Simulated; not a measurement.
# Lu/ZrS2/Pb: predicting the conductance of a thicker barrier

**Method.** Plane waves with PAW datasets, PBE. Interfaces are relaxed in a short slab (with D3(BJ) where the barrier is layered), set between ideal electrode layers that go on as semi-infinite leads, and the zero-bias conductance G at 300 K comes from T(E) on a typed mesh. The error is the largest of the program's estimates from energy step, mesh, the leads' potential steps and neutrality; its separate bound for narrow resonances between the energies solved isn't counted and can be far larger. The lower electrode is Lu (hcp 0001), the upper Pb (fcc 111) and the barrier ZrS2 (1T layers), on a net of side 3.67 Å; d is the distance between the electrodes' last planes.

What is known so far:

| planes in the barrier | d (Å) | G (S/m²) | error (%) | lead step (meV) |
| --- | --- | --- | --- | --- |
| 3 | 7.84 | 2.22e14 | 27 | 95 |
| 6 | 13.46 | 4.90e13 | 30 | 32 |

Task: A further run has 9 planes, d = 19.08 Å. Fit G ∝ exp(−βd) to the rows shown and predict its conductance.

A: Through two points, β = ln(2.22e14 / 4.90e13) / (13.46 − 7.84) = 1.51 / 5.62 = 0.269 Å⁻¹. From the last point shown, G = 4.90e13 × exp(−0.269 × 5.62) = 1.08e13 S/m².

**The withheld run.** The run gave 4.40e12 S/m², with an error estimate of 185 % and a lead step of 95 meV. The prediction is 2.45 times that, too high by a factor of 2.5. Step by step the slopes are 0.27 and 0.43 Å⁻¹, rising with thickness. How much of this is a real bend and how much error of the rows wasn't traced.

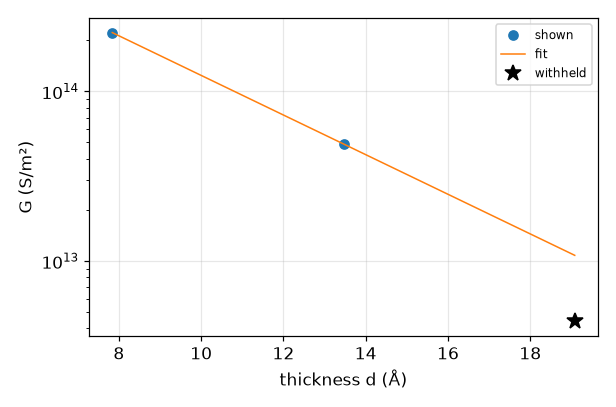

Fit and withheld run.

**Limits.** The interfaces are ideal, one cell wide, strained to a common net and relaxed from one registry with their symmetry kept. PBE's gaps are too small, so true decay constants are likely larger where the Fermi level lies deep in a gap. No spin-orbit coupling, phonons, disorder or image charges enter. The rows shown are chosen by tests on error estimates (under 100 to 120 %), lead steps (under 150 meV, though the program warns over 25), intact interfaces and, for fits, a steady trend in the rows shown; the data set holds 414 series of this kind, and not all pass.

Measured cost of this study's runs, whether or not they are used above (cutoff 420 eV), all on 4 threads of Arm Neoverse V1, shared host:

| run | level | formula | atoms | k-mesh | wall time |
| --- | --- | --- | --- | --- | --- |
| cell relaxation | PBE+D3(BJ) | Lu | 2 | 12×12×6 | 7.3 s |
| cell relaxation | PBE+D3(BJ) | Pb | 3 | 12×12×4 | 9.1 s |
| relaxation of atoms | PBE+D3(BJ) | Lu2ZrPb2S2 | 14 | 8×8×1 | 4 min |
| SCF and transmission | PBE | Lu11ZrPb8S2 | 22 | 8×8×1 | 9 min |
| SCF and transmission | PBE | Lu11Zr2Pb8S4 | 25 | 8×8×1 | 11 min |
| SCF and transmission | PBE | Lu11Zr3Pb8S6 | 28 | 8×8×1 | 14 min |
